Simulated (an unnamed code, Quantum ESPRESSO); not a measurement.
# STM maps of Y2COS MXene, 1 layer, part 2 of 4

Wanted: constant-height and constant-current maps of Y2COS MXene, 1 layer.

Quantum ESPRESSO 7.5; plane-wave DFT, PBE, GBRV ultrasoft pseudopotentials; geometry and cross-check by the unnamed code with PAW datasets.

So far. Step 2 (Relaxation with the unnamed code): The relaxation lowers the energy by 294 meV an atom.

## 3. Ground state

The faces differ, yet the run goes without a dipole correction: the window maps sit close to the surface, but its vacuum levels are no clean work functions.

Level of this step: plane-wave DFT, PBE, GBRV ultrasoft pseudopotentials (Quantum ESPRESSO 7.5).

scf.in

```
&control
  prefix = 'scf'
  outdir = './out'
  pseudo_dir = './pseudo'
  calculation = 'scf'
  tprnfor = .true.
/
&system
  ibrav = 0
  nat = 5
  ntyp = 4
  ecutwfc = 40
  ecutrho = 200
  occupations = 'smearing'
  smearing = 'gaussian'
  degauss = 0.01
/
&electrons
  conv_thr = 1e-07
  mixing_beta = 0.4
  electron_maxstep = 120
  mixing_mode = 'local-TF'
/
ATOMIC_SPECIES
  S   32.0600  s_pbe_v1.4.uspp.F.UPF
  Y   88.9058  y_pbe_v1.4.uspp.F.UPF
  C   12.0110  c_pbe_v1.2.uspp.F.UPF
  O   15.9990  o_pbe_v1.2.uspp.F.UPF
CELL_PARAMETERS angstrom
  3.47776000001999 0.00000000000000 0.00000000000000
  -1.73888000001000 3.01182850828268 0.00000000000000
  0.00000000000000 0.00000000000000 21.89722030950000
ATOMIC_POSITIONS crystal
  S   0.333333333333 0.666666666667 0.365760642526
  Y   0.666666666667 0.333333333333 0.445469342497
  C   -0.000000000000 0.000000000000 0.509884015675
  Y   0.333333333333 0.666666666667 0.593688202045
  O   0.666666666667 0.333333333333 0.628668202257
K_POINTS automatic
  12 12 1 0 0 0
```

On the command line:

```console
OMP_NUM_THREADS=1 mpirun -n 4 pw.x -nk 4 -in scf.in > scf.out
```

Output:

```text
Program PWSCF v.7.5 starts
[citation notice left out]

     Parallel version (MPI & OpenMP), running on       4 processor cores
     Number of MPI processes:                 4
     Threads/MPI process:                     1

     MPI processes distributed on     1 nodes
[...]
Current dimensions of program PWSCF are:
     Max number of different atomic species (ntypx) = 10
     Max number of k-points (npk) =  40000
     Max angular momentum in pseudopotentials (lmaxx) =  4
     Message from routine setup:
     using ibrav=0 with symmetry is DISCOURAGED, use correct ibrav instead

     K-points division:     npool     =       4
     Subspace diagonalization in iterative solution of the eigenvalue problem:
     a serial algorithm will be used

     G-vector sticks info
     --------------------
     sticks:   dense  smooth     PW     G-vecs:    dense   smooth      PW
     Sum         595     475    151                74017    52841    8893

     Using Slab Decomposition

     bravais-lattice index     =            0
     lattice parameter (alat)  =       6.5720  a.u.
     unit-cell volume          =    1547.8021 (a.u.)^3
     number of atoms/cell      =            5
     number of atomic types    =            4
     number of electrons       =        38.00
     number of Kohn-Sham states=           23
     kinetic-energy cutoff     =      40.0000  Ry
     charge density cutoff     =     200.0000  Ry
     scf convergence threshold =      1.0E-07
     mixing beta               =       0.4000
     number of iterations used =            8  local-TF  mixing
     Exchange-correlation= SLA  PW   PBE  PBE
                           (   1   4   3   4   0   0   0)

     celldm(1)=   6.572014  celldm(2)=   0.000000  celldm(3)=   0.000000
     celldm(4)=   0.000000  celldm(5)=   0.000000  celldm(6)=   0.000000

     crystal axes: (cart. coord. in units of alat)
               a(1) = (   1.000000   0.000000   0.000000 )
               a(2) = (  -0.500000   0.866025   0.000000 )
               a(3) = (   0.000000   0.000000   6.296358 )

     reciprocal axes: (cart. coord. in units 2 pi/alat)
               b(1) = (  1.000000  0.577350 -0.000000 )
               b(2) = (  0.000000  1.154701  0.000000 )
               b(3) = (  0.000000 -0.000000  0.158822 )

     PseudoPot. # 1 for S  read from file:
     ./pseudo/s_pbe_v1.4.uspp.F.UPF
     Pseudo is Ultrasoft + core correction, Zval =  6.0
     Generated by new atomic code, or converted to UPF format
     Using radial grid of  907 points,  6 beta functions with:
                l(1) =   0
                l(2) =   0
                l(3) =   1
                l(4) =   1
                l(5) =   2
                l(6) =   2
     Q(r) pseudized with  8 coefficients,  rinner =    1.300   1.300   1.300
                                                       1.300   1.300

     PseudoPot. # 2 for Y  read from file:
     ./pseudo/y_pbe_v1.4.uspp.F.UPF
     Pseudo is Ultrasoft + core correction, Zval = 11.0
     Generated by new atomic code, or converted to UPF format
     Using radial grid of  885 points,  6 beta functions with:
                l(1) =   0
                l(2) =   0
                l(3) =   1
                l(4) =   1
                l(5) =   2
                l(6) =   2
     Q(r) pseudized with  8 coefficients,  rinner =    1.200   1.200   1.200
                                                       1.200   1.200

     PseudoPot. # 3 for C  read from file:
     ./pseudo/c_pbe_v1.2.uspp.F.UPF
     Pseudo is Ultrasoft + core correction, Zval =  4.0
     Generated by new atomic code, or converted to UPF format
     Using radial grid of  721 points,  4 beta functions with:
                l(1) =   0
                l(2) =   0
                l(3) =   1
                l(4) =   1
     Q(r) pseudized with  8 coefficients,  rinner =    1.100   1.100   1.100

     PseudoPot. # 4 for O  read from file:
     ./pseudo/o_pbe_v1.2.uspp.F.UPF
     Pseudo is Ultrasoft + core correction, Zval =  6.0
     Generated by new atomic code, or converted to UPF format
     Using radial grid of  737 points,  5 beta functions with:
                l(1) =   0
                l(2) =   0
                l(3) =   1
                l(4) =   1
                l(5) =   2
     Q(r) pseudized with  8 coefficients,  rinner =    0.900   0.900   0.900
                                                       0.900   0.900

     atomic species   valence    mass     pseudopotential
     S                 6.00    32.06000     S ( 1.00)
     Y                11.00    88.90580     Y ( 1.00)
     C                 4.00    12.01100     C ( 1.00)
     O                 6.00    15.99900     O ( 1.00)

      6 Sym. Ops. (no inversion) found

   Cartesian axes

     site n.     atom                  positions (alat units)
         1        S      tau(   1) = (  -0.0000000   0.5773503   2.3029598  )
         2        Y      tau(   2) = (   0.5000000   0.2886751   2.8048342  )
         3        C      tau(   3) = (   0.0000000   0.0000000   3.2104121  )
         4        Y      tau(   4) = (  -0.0000000   0.5773503   3.7380732  )
         5        O      tau(   5) = (   0.5000000   0.2886751   3.9583198  )

     number of k points=    19  Gaussian smearing, width (Ry)=  0.0100
                       cart. coord. in units 2pi/alat
        k(    1) = (   0.0000000   0.0000000   0.0000000), wk =   0.0138889
        k(    2) = (   0.0000000   0.0962250   0.0000000), wk =   0.0833333
        k(    3) = (   0.0000000   0.1924501   0.0000000), wk =   0.0833333
        k(    4) = (   0.0000000   0.2886751   0.0000000), wk =   0.0833333
        k(    5) = (   0.0000000   0.3849002   0.0000000), wk =   0.0833333
        k(    6) = (   0.0000000   0.4811252   0.0000000), wk =   0.0833333
        k(    7) = (   0.0000000  -0.5773503   0.0000000), wk =   0.0416667
        k(    8) = (   0.0833333   0.1443376   0.0000000), wk =   0.0833333
        k(    9) = (   0.0833333   0.2405626   0.0000000), wk =   0.1666667
        k(   10) = (   0.0833333   0.3367877   0.0000000), wk =   0.1666667
[...]
k(   19) = (   0.3333333   0.5773503   0.0000000), wk =   0.0277778

     Dense  grid:    74017 G-vectors     FFT dimensions: (  30,  30, 192)

     Smooth grid:    52841 G-vectors     FFT dimensions: (  27,  27, 180)

     Initial potential from superposition of free atoms

     starting charge      37.9910, renormalised to      38.0000

[...]
estimated scf accuracy    <       0.10327121 Ry

     iteration #  4     ecut=    40.00 Ry     beta= 0.40
[...]
total energy              =    -253.81175256 Ry
     estimated scf accuracy    <       0.04813591 Ry

     iteration #  5     ecut=    40.00 Ry     beta= 0.40
[...]
total energy              =    -253.81406753 Ry
     estimated scf accuracy    <       0.01193321 Ry

     iteration #  6     ecut=    40.00 Ry     beta= 0.40
[...]
negative rho (up, down):  1.079E-05 0.000E+00

[...]
total energy              =    -253.81182589 Ry
     estimated scf accuracy    <       0.00989971 Ry

     iteration #  7     ecut=    40.00 Ry     beta= 0.40
[...]
negative rho (up, down):  1.304E-05 0.000E+00

[...]
total energy              =    -253.81254595 Ry
     estimated scf accuracy    <       0.00449228 Ry

     iteration #  8     ecut=    40.00 Ry     beta= 0.40
[...]
negative rho (up, down):  1.015E-05 0.000E+00

[...]
total energy              =    -253.81178297 Ry
     estimated scf accuracy    <       0.00382059 Ry

     iteration #  9     ecut=    40.00 Ry     beta= 0.40
[...]
negative rho (up, down):  5.065E-03 0.000E+00

[...]
total energy              =    -253.81163000 Ry
     estimated scf accuracy    <       0.00409014 Ry

     iteration # 10     ecut=    40.00 Ry     beta= 0.40
[...]
negative rho (up, down):  7.086E-03 0.000E+00

[...]
total energy              =    -253.81087978 Ry
     estimated scf accuracy    <       0.00225557 Ry

     iteration # 11     ecut=    40.00 Ry     beta= 0.40
[...]
negative rho (up, down):  7.086E-03 0.000E+00

[...]
total energy              =    -253.81107577 Ry
     estimated scf accuracy    <       0.00058972 Ry

     iteration # 12     ecut=    40.00 Ry     beta= 0.40
[...]
negative rho (up, down):  4.958E-03 0.000E+00

[...]
total energy              =    -253.81106566 Ry
     estimated scf accuracy    <       0.00022211 Ry

     iteration # 13     ecut=    40.00 Ry     beta= 0.40
[...]
negative rho (up, down):  1.306E-03 0.000E+00

[...]
total energy              =    -253.81103888 Ry
     estimated scf accuracy    <       0.00008221 Ry

     iteration # 14     ecut=    40.00 Ry     beta= 0.40
[...]
negative rho (up, down):  4.692E-04 0.000E+00

[...]
total energy              =    -253.81105353 Ry
     estimated scf accuracy    <       0.00007275 Ry

     iteration # 15     ecut=    40.00 Ry     beta= 0.40
[...]
negative rho (up, down):  4.240E-04 0.000E+00

[...]
total energy              =    -253.81105211 Ry
     estimated scf accuracy    <       0.00001829 Ry

     iteration # 16     ecut=    40.00 Ry     beta= 0.40
[...]
negative rho (up, down):  3.230E-04 0.000E+00

[...]
total energy              =    -253.81105829 Ry
     estimated scf accuracy    <       0.00000511 Ry

     iteration # 17     ecut=    40.00 Ry     beta= 0.40
[...]
negative rho (up, down):  2.287E-04 0.000E+00

[...]
total energy              =    -253.81105949 Ry
     estimated scf accuracy    <       0.00000194 Ry

     iteration # 18     ecut=    40.00 Ry     beta= 0.40
[...]
negative rho (up, down):  3.342E-04 0.000E+00

[...]
total energy              =    -253.81105969 Ry
     estimated scf accuracy    <       0.00000113 Ry

     iteration # 19     ecut=    40.00 Ry     beta= 0.40
[...]
negative rho (up, down):  3.829E-04 0.000E+00

[...]
total energy              =    -253.81105964 Ry
     estimated scf accuracy    <       0.00000037 Ry

     iteration # 20     ecut=    40.00 Ry     beta= 0.40
[...]
negative rho (up, down):  4.051E-04 0.000E+00

[...]
total energy              =    -253.81105959 Ry
     estimated scf accuracy    <       0.00000045 Ry

     iteration # 21     ecut=    40.00 Ry     beta= 0.40
[...]
negative rho (up, down):  3.650E-04 0.000E+00

[...]
End of self-consistent calculation

          k = 0.0000 0.0000 0.0000 (  6671 PWs)   bands (ev):

   -41.2313 -41.0868 -21.6624 -21.3193 -21.0246 -21.0246 -20.8981 -20.8981
   -17.0401 -12.1328  -9.2288  -3.7829  -3.7829  -3.7665  -2.9781  -1.0689
    -1.0689  -0.9096   0.4797   0.4797   3.0505   3.7920   3.7920

          k = 0.0000 0.0962 0.0000 (  6677 PWs)   bands (ev):

   -41.2253 -41.0819 -21.6597 -21.3256 -21.1007 -21.0379 -20.9521 -20.9087
   -16.9592 -12.0754  -9.2099  -3.9114  -3.7207  -3.5788  -2.9154  -1.4940
    -1.0556  -0.5778   0.0648   0.3490   3.1048   3.6827   3.9493

          k = 0.0000 0.1925 0.0000 (  6651 PWs)   bands (ev):

   -41.2089 -41.0685 -21.6986 -21.3850 -21.2000 -21.0920 -21.0740 -20.9377
   -16.7676 -11.9228  -9.1485  -3.9622  -3.5531  -3.3564  -2.7980  -1.8643
    -1.0478  -0.8912  -0.3912   0.0799   2.8528   3.7915   4.2955

          k = 0.0000 0.2887 0.0000 (  6607 PWs)   bands (ev):

   -41.1863 -41.0500 -21.9014 -21.4126 -21.2906 -21.1813 -21.1226 -20.9770
   -16.5613 -11.7252  -9.0340  -3.9633  -3.3316  -3.1142  -2.7444  -2.2267
    -1.5524  -1.1140  -0.5898  -0.1302   2.4106   4.0120   4.4349

          k = 0.0000 0.3849 0.0000 (  6594 PWs)   bands (ev):

   -41.1636 -41.0315 -22.1595 -21.4863 -21.3441 -21.1704 -21.1618 -21.0159
   -16.4051 -11.5420  -8.8696  -3.9823  -3.1233  -3.0692  -2.8497  -2.5671
    -1.5973  -1.2532  -0.8997  -0.2133   2.0638   4.0741   4.7810

          k = 0.0000 0.4811 0.0000 (  6592 PWs)   bands (ev):

   -41.1469 -41.0179 -22.3457 -21.6089 -21.2981 -21.2050 -21.1444 -21.0442
   -16.3169 -11.4187  -8.7034  -4.0838  -3.5479  -2.9831  -2.6368  -2.4136
    -1.7962  -1.3766  -0.9868  -0.2271   1.8470   4.1501   4.9785

[...]
the Fermi energy is    -0.6314 ev

!    total energy              =    -253.81105973 Ry
     estimated scf accuracy    <       0.00000003 Ry
     smearing contrib. (-TS)   =      -0.00215863 Ry
     internal energy E=F+TS    =    -253.80890110 Ry

     The total energy is F=E-TS. E is the sum of the following terms:
     one-electron contribution =   -1530.97331607 Ry
     hartree contribution      =     770.20709038 Ry
     xc contribution           =     -74.23883113 Ry
     ewald contribution        =     581.19615573 Ry

     convergence has been achieved in  21 iterations

     negative rho (up, down):  3.650E-04 0.000E+00

     Forces acting on atoms (cartesian axes, Ry/au):

     atom    1 type  1   force =     0.00000000    0.00000000    0.00025836
     atom    2 type  2   force =     0.00000000    0.00000000   -0.00010111
     atom    3 type  3   force =     0.00000000    0.00000000   -0.00028380
     atom    4 type  2   force =     0.00000000    0.00000000   -0.00052328
     atom    5 type  4   force =     0.00000000    0.00000000    0.00064984

     Total force =     0.000924     Total SCF correction =     0.000330
     SCF correction compared to forces is large: reduce conv_thr to get better values

[...]
=------------------------------------------------------------------------------=
   JOB DONE.
=------------------------------------------------------------------------------=
```

Read from the output:

| Quantity | Value |
| --- | --- |
| free energy | -3453.2754 eV |
| energy at zero smearing | -3453.2607 eV |
| Fermi energy | -0.6314 eV |

## 4. Electrostatic potential

The electrostatic potential (plot_num = 11) is written and averaged over planes.

pot.in

```
&inputpp
  prefix = 'scf'
  outdir = './out'
  filplot = 'pot.dat'
  plot_num = 11
/
```

On the command line:

```console
OMP_NUM_THREADS=1 mpirun -n 4 pp.x -in pot.in > pot.out
```

Output:

```text
[banner, memory and clock lines left out]
Program POST-PROC v.7.5 starts

          URL

     ./out/scf.save/

     IMPORTANT: XC functional enforced from input :
     Exchange-correlation= PBE
                           (   1   4   3   4   0   0   0)
     Any further DFT definition will be discarded
     Please, verify this is what you really want

     negative rho (up, down):  3.650E-04 0.000E+00

     Calling punch_plot, plot_num =  11
     Writing data to file  pot.dat
     Message from routine chdens:
     namelist plot not found or invalid, exiting
```

Read from the output:

| Property | Result |
| --- | --- |
| slope of the potential above | 0.07421 eV/Å |
| upper vacuum line continued to the top atoms, over the Fermi level | 5.679 eV |
| slope of the potential below | 0.07422 eV/Å |
| lower vacuum line continued to the bottom atoms, over the Fermi level | 6.876 eV |

The potential energy, planar mean oscillates, so the rows of the table below give means over windows of 2 Å about each position, cut where the curve ends. Its maxima inside the range that stand out by 2 % of the span (Å: eV): 8.8: -2.18, 10.7: -3.33, 11.9: 0.330. Its minima: 8.1: -9.21, 9.8: -20.4, 11.1: -5.14, 13.0: -20.7.

Electrostatic potential energy of an electron; zero at the Fermi level. The potential energy, planar mean by z; means over each step:

```csv
z (Å),"potential energy, planar mean (eV)"
0,6.32
2,6.43
4,6.58
6,6.45
8,-3.49
10,-11.1
12,-6.33
14,-5.83
16,5.78
18,5.99
20,6.14
```

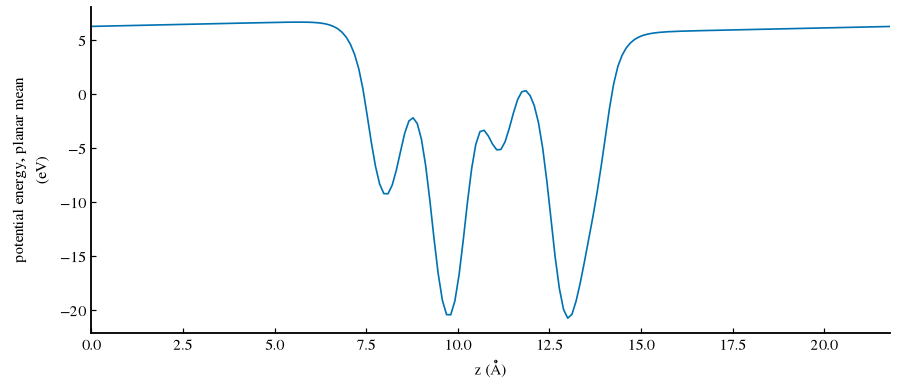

Potential energy, planar mean against z.

The vacuum slopes by 74 meV/Å, alike on both sides: the field of the images of an uncorrected polar slab, so these levels are no clean work functions.

(Continued in part 3 of 4.)

[Logs are printed without paths, hosts, clocks, repeated set-up lines and the standing remarks that a program may print on its own settings, such as how far it seeks lower states.]

[Hosts, paths, dates, database ids (printed as entryN), source tags and the programs' standing remarks are cut or masked in the printed files.]

[Maps of the electrostatic potential energy from the unnamed code leave out the sawtooth potential of an applied field or a dipole correction, so their vacuum need not be flat; planar profiles and work functions include it.]
